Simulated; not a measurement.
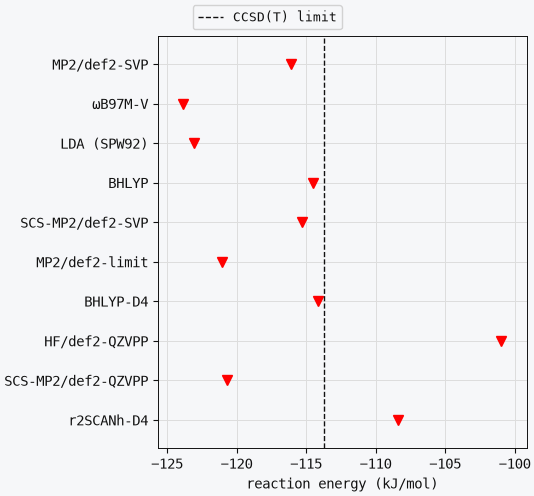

Electronic reaction energy of GaHF₂ ([F][GaH][F]) + CF₃ (F[C](F)F) [doublet] → GaF₂ ([F][Ga][F]) [doublet] + CHF₃ (FC(F)F) (SMILES in brackets) at several levels (functionals in def2-TZVPP unless a basis is named), isolated molecules at PBE0-D4 triple-zeta geometries, minima by their frequencies, no zero-point or thermal terms. The line is frozen-core CCSD(T) at the basis limit (MP2 extrapolated from triple and quadruple zeta, plus CCSD(T) less MP2 in a smaller set). No dispersion term is added to BHLYP. The distance of MP2/def2-SVP, SCS-MP2/def2-SVP and SCS-MP2/def2-QZVPP to the limit includes basis error.

> What range do the values span, the line included?

From −123.8 kJ/mol (ωB97M-V) to −101.0 kJ/mol (HF/def2-QZVPP).

> Give the values.

```
             level  kJ/mol  less CCSD(T) limit
      MP2/def2-SVP  −116.1                −2.4
           ωB97M-V  −123.8               −10.1
       LDA (SPW92)  −123.0                −9.3
             BHLYP  −114.5                −0.8
  SCS-MP2/def2-SVP  −115.3                −1.6
    MP2/def2-limit  −121.1                −7.4
          BHLYP-D4  −114.2                −0.5
     HF/def2-QZVPP  −101.0                12.7
SCS-MP2/def2-QZVPP  −120.7                −7.0
        r2SCANh-D4  −108.4                 5.3
     CCSD(T) limit  −113.7                 0.0
```

Caveats: no scalar relativity up to krypton; outer-core shells are correlated without core-valence functions, which makes the correlated values less sure.
